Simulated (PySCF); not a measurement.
**Run report: K²⁺, atomic calculation**

- system: K²⁺, configuration 1s2 2s2 2p6 3s2 3p5, multiplicity 2.
- method: unrestricted LDA, even-tempered 22s14p6d5f, spin-free X2C-1e, Gaussian nucleus (PySCF)

**Results in brief**

- outcome: converged
- total energy: −599.155178 hartree
- ⟨S²⟩: 0.751
- ⟨L²⟩: 2.01
- SCF iterations: 6
- hardware: 1 CPU thread, shared host
- CPU time: 1 s (integrals apart)

**Remarks**

The driver held the occupations shell by shell, and empty p levels lie below the filled 3p.

**Input file**
```python
from pyscf import gto, scf, dft, mp, cc
mol = gto.M(atom="K 0 0 0", charge=2, spin=1, symmetry="D2h",
            basis=gto.etbs([(0, 22, 0.028, 2.5), (1, 14, 0.036, 2.5), (2, 6, 1.2, 2.7), (3, 5, 1.8, 2.7)]),
            nucmod="G")
mf = dft.UKS(mol, xc="LDA,VWN").sfx2c1e()
mf.irrep_nelec = {'Ag': (3, 3), 'B1u': (2, 2), 'B2u': (2, 2), 'B3u': (2, 1)}
mf.kernel()
```

The script is an equivalent of what the driver set up; the driver started from orbitals of its own, so the log can be shorter than this script's would be, and it computed the properties (radii, ⟨L²⟩, response) afterwards. It held the occupations shell by shell, which the script's counts by irreducible representation don't always enforce.

**The program's output (extracts)**
```
damping factor = 0
level_shift factor = 0
DIIS = <class 'pyscf.scf.diis.CDIIS'>
diis_start_cycle = 1
diis_space = 10
diis_damp = 0
SCF conv_tol = 1e-09
SCF conv_tol_grad = None
number electrons alpha = 9  beta = 8
XC functionals = LDA,VWN
    P. A. M. Dirac.,  Math. Proc. Cambridge Philos. Soc. 26, 376 (1930)
    F. Bloch.,  Z. Phys. 57, 545 (1929)
    S. H. Vosko, L. Wilk, and M. Nusair.,  Can. J. Phys. 58, 1200 (1980)
cycle= 1 E= -599.155053965533  delta_E= -0.0212  |g|= 0.0477  |ddm|= 0.0847
cycle= 2 E= -599.155172138315  delta_E= -0.000118  |g|= 0.00858  |ddm|= 0.0146
cycle= 3 E= -599.155177507717  delta_E= -5.37e-06  |g|= 0.000668  |ddm|= 0.00322
cycle= 4 E= -599.155177602599  delta_E= -9.49e-08  |g|= 0.000362  |ddm|= 0.000605
cycle= 5 E= -599.15517762349  delta_E= -2.09e-08  |g|= 9.44e-06  |ddm|= 0.00017
cycle= 6 E= -599.155177623506  delta_E= -1.61e-11  |g|= 1.03e-06  |ddm|= 3.94e-06
converged SCF energy = -599.155177623506  <S^2> = 0.75082024  2S+1 = 2.0008201
```

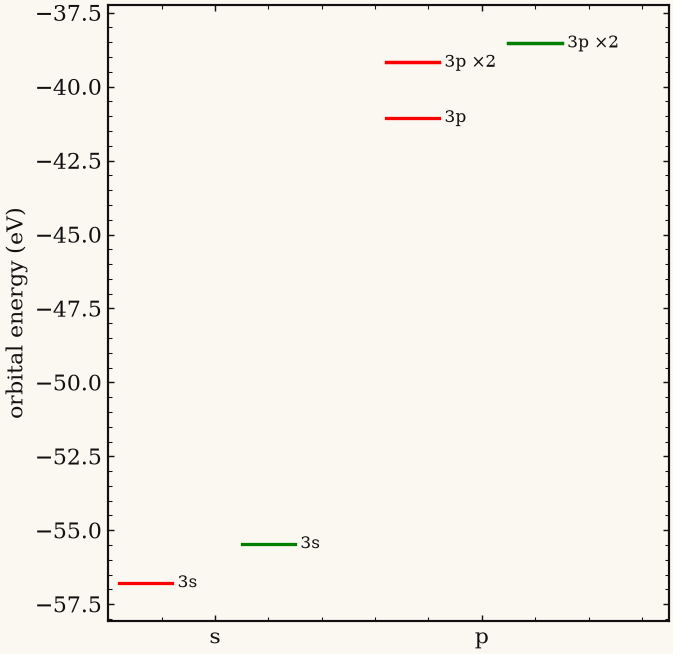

**Figure 1.** Orbital energies of the mean field, from the top down to −56.8 eV, by angular momentum, α spin at the left of each column and β at the right; ×n counts the orbitals under one label. Empty levels that the record names by l alone aren't drawn. The highest filled orbital is 3p β at −38.5 eV, the lowest empty one p β at −38.7 eV.
